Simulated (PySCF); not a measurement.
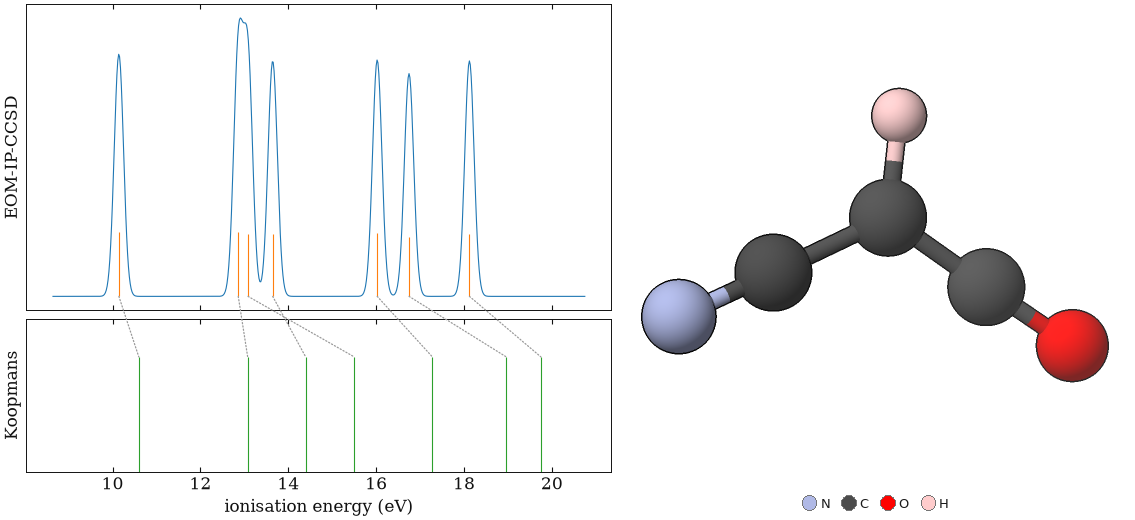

Valence photoelectron lines of C₃HNO (cyanoketene), SMILES N#CC=C=O: vertical EOM-IP-CCSD/aug-cc-pVDZ (frozen core, PySCF 2.14.0, at a PBE0-D3(BJ)/def2-SVP geometry (no frequency check); 7 lines, one for each of the 7 highest orbitals, so a line of a deeper orbital can be missing among them) above, Hartree-Fock orbital energies with the sign turned below, non-relativistic; dotted lines join each line to its leading orbital. Stick heights are one-hole weights (summed over degenerate lines), not cross-sections; Gaussian width 0.25 eV.

Do correlation and relaxation change the order of the lines?

Yes: in order of rising energy the holes are HOMO, HOMO−1, HOMO−3, HOMO−2, HOMO−4, HOMO−5, HOMO−6.

What is the first vertical ionisation energy, and how far is Koopmans' value off?

10.14 eV from the HOMO; Koopmans gives 10.60 eV, 0.45 eV too high.

Caveats: small basis, so the lines can lie some tenths of an eV too low.

The PySCF run behind this (6 atoms in its input) took 8.1 min of wall time on one thread (processor not recorded).
